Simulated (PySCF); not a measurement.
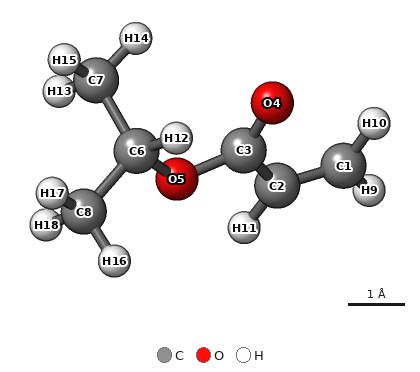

*The input geometry (ball-and-stick view, seen at a tilt; atoms are numbered from 1 in the order of the input).*

Bond lengths as drawn: C–C 1.32 to 1.53 Å, C–H 1.08 to 1.10 Å and C–O 1.21 to 1.44 Å.

NMR shielding calculation of C$_{6}$H$_{10}$O$_{2}$

The run: NMR shielding calculation of C$_{6}$H$_{10}$O$_{2}$ (isopropyl acrylate), SMILES C=CC(=O)OC(C)C. Method and program: GIAO wB97X-D/pcSseg-1 NMR shielding, non-relativistic, gas phase (PySCF 2.14.0).

The geometry comes from this level: GFN2-xTB. It belongs to a series of runs on one base structure; here: wB97X-D/pcSseg-1; conv 1e-07. Figures and captions count atoms from 1; the log counts them from 0 in places.

**Input file**
```
{"job": {"kind": "nmr", "xc": "wB97X-D", "basis": "pcSseg-1", "pop": true, "scf": {"conv": 1e-07}}, "charge": 0, "multiplicity": 1}
C      3.540078     0.496746     0.136252
C      2.424925    -0.166625    -0.129220
C      1.103595     0.365111     0.276712
O      0.924036     1.400365     0.870469
O      0.128785    -0.468105    -0.098380
C     -1.222950    -0.099658     0.216863
C     -1.756129     0.853741    -0.847775
C     -2.027009    -1.389365     0.292832
H      4.512238     0.132919    -0.148837
H      3.495584     1.439177     0.658046
H      2.406033    -1.113274    -0.647836
H     -1.214979     0.409662     1.189891
H     -1.707228     0.384403    -1.827894
H     -1.160700     1.763423    -0.860599
H     -2.787710     1.113190    -0.628316
H     -1.612223    -2.048049     1.051365
H     -3.059850    -1.167199     0.544196
H     -1.995255    -1.900144    -0.666090
```

The first line tells a small driver script what to run in PySCF; the rest is the geometry in Å.

Machine: 1 CPU thread, shared host.

Run as:
```bash
OMP_NUM_THREADS=1 python <driver script> task.json out
```

**What the program printed**
```
final grid: 143384 points
cycle   1  E = -384.7589899616  dE =  1.361e+00  |g| = 9.517e-01  |ddm| = 3.613e+00
cycle   2  E = -384.6516901153  dE =  1.073e-01  |g| = 1.287e+00  |ddm| = 1.480e+00
cycle   3  E = -384.9306610949  dE = -2.790e-01  |g| = 1.553e-01  |ddm| = 9.184e-01
cycle   4  E = -384.9343614692  dE = -3.700e-03  |g| = 7.057e-02  |ddm| = 1.275e-01
cycle   5  E = -384.9352044051  dE = -8.429e-04  |g| = 1.413e-02  |ddm| = 4.712e-02
cycle   6  E = -384.9352492755  dE = -4.487e-05  |g| = 3.958e-03  |ddm| = 1.444e-02
cycle   7  E = -384.9352540021  dE = -4.727e-06  |g| = 1.035e-03  |ddm| = 5.342e-03
cycle   8  E = -384.9352544590  dE = -4.569e-07  |g| = 5.687e-04  |ddm| = 2.049e-03
cycle   9  E = -384.9352545545  dE = -9.543e-08  |g| = 1.121e-04  |ddm| = 7.984e-04
converged SCF energy = -384.9352545545

GIAO shielding tensors (ppm)
atom      isotropic    diamagn.    paramagn.     s11        s22        s33       span
  0 C       45.649     252.361    -206.712    -82.709     44.990    174.666    257.375
  1 C       49.249     256.093    -206.844    -65.215     71.104    141.858    207.073
  2 C       14.033     250.964    -236.932    -82.985     54.357     70.726    153.711
  3 O      -62.778     405.157    -467.935   -318.262   -211.200    341.128    659.390
  4 O       99.177     406.385    -307.209    -56.483    174.502    179.511    235.995
  5 C      117.626     244.522    -126.896     81.795    113.430    157.653     75.858
  6 C      163.484     249.514     -86.030    144.610    159.060    186.782     42.172
  7 C      162.842     247.342     -84.500    145.520    156.941    186.063     40.543
  8 H       25.602      27.087      -1.484     22.690     25.394     28.723      6.033
  9 H       24.827      30.581      -5.754     21.275     24.117     29.088      7.812
 10 H       25.563      32.227      -6.664     23.286     23.461     29.943      6.657
 11 H       26.719      33.377      -6.658     23.859     27.382     28.917      5.059
 12 H       30.793      31.547      -0.754     27.804     28.789     35.784      7.980
 13 H       29.866      32.060      -2.194     24.899     29.611     35.088     10.189
 14 H       30.901      30.222       0.679     26.893     28.336     37.474     10.581
 15 H       30.340      30.444      -0.104     26.199     28.008     36.812     10.613
 16 H       30.756      29.200       1.556     26.634     28.507     37.128     10.494
 17 H       30.417      30.650      -0.234     27.293     28.658     35.299      8.007
```

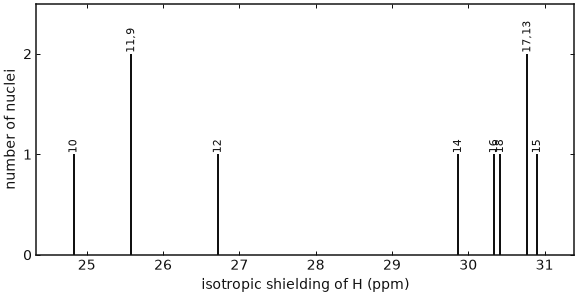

*Isotropic shieldings of the hydrogen nuclei in this fixed geometry, labelled by atom number; shielding grows to the right, so chemical shift grows to the left.*

The least shielded is H10 (24.8 ppm), the most shielded H15 (30.9 ppm).

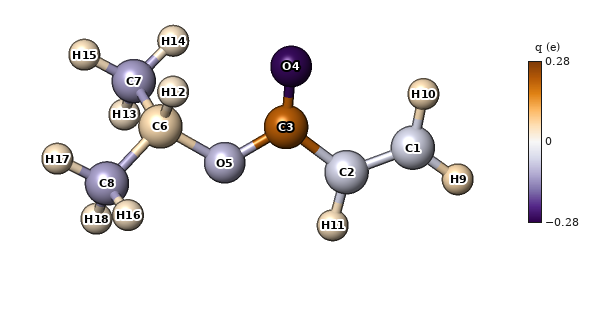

*Hirshfeld charges, as the colour of each atom (ball-and-stick view, seen at a tilt; atoms are numbered from 1 in the order of the input).*

By element: C −0.12 to +0.21, O −0.26 to −0.10 and H +0.04 to +0.06 e.

**Key numbers**

- outcome: converged
- total energy: −384.935255 hartree
- HOMO: −9.94 eV
- LUMO: 0.55 eV
- dipole moment: 1.65 D
- isotropic shielding, C: 14.0 to 163.5 ppm
- isotropic shielding, O: −62.8 to 99.2 ppm
- isotropic shielding, H: 24.8 to 30.9 ppm
- wall time: 34 s
- peak memory: 0.98 GiB

**Notes**

Settings chosen away from the usual ones: wB97X-D/pcSseg-1; conv 1e-07.

Hardware used: one thread of Arm Neoverse V1. The machine was shared with other jobs.
